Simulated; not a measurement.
```xyz
8

C    -0.7406   -0.2098    0.7581
Ti    0.6522    0.1654   -0.6587
Cl    2.2047   -1.3245   -0.3299
Cl   -0.3940   -0.0712   -2.5527
Cl    1.3085    2.2052   -0.2759
H    -1.1123   -1.2288    0.6178
H    -0.2723   -0.1060    1.7409
H    -1.5540    0.5124    0.6445
```

Geometry: PBE0-D4/def2-TZVP.

Level of theory: RKS PBE0-D4/def2-TZVPP.

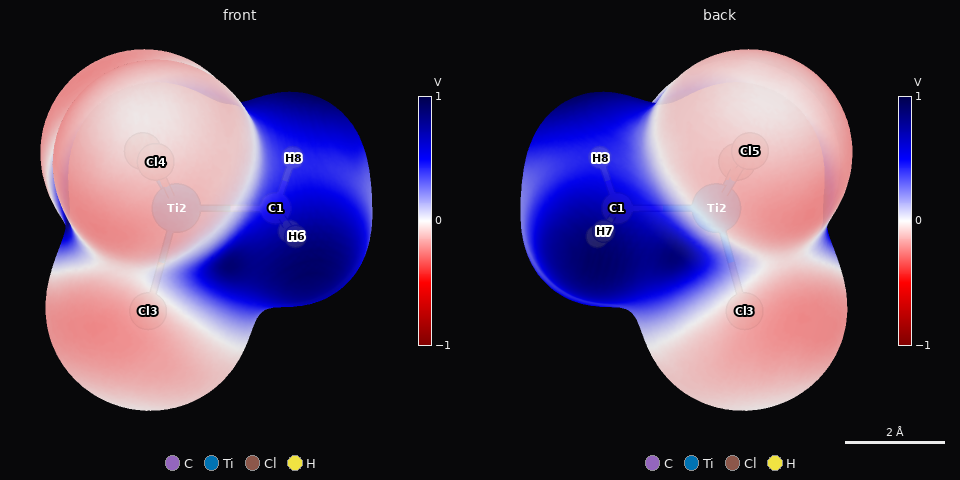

CH3Cl3Ti (SMILES [CH3][Ti]([Cl])([Cl])[Cl]). The electrostatic potential painted on the density surface at 0.001 e/bohr³, seen from the front and from behind; the colour scale runs from red (negative) to blue (positive).

Question: Describe the electrostatic potential map.

Answer: The most negative region (about −0.2 V) lies over Cl3, Cl4 and Cl5, the most positive (about +0.9 V) over Ti2, H6, H7 and H8.

Timing: a run of the PBE0-D4/def2-TZVPP single point behind this (8 atoms in its input) took 4.3 s of wall time on 4 threads of AMD EPYC 7R43. The host was shared with other jobs. The program was a development build.
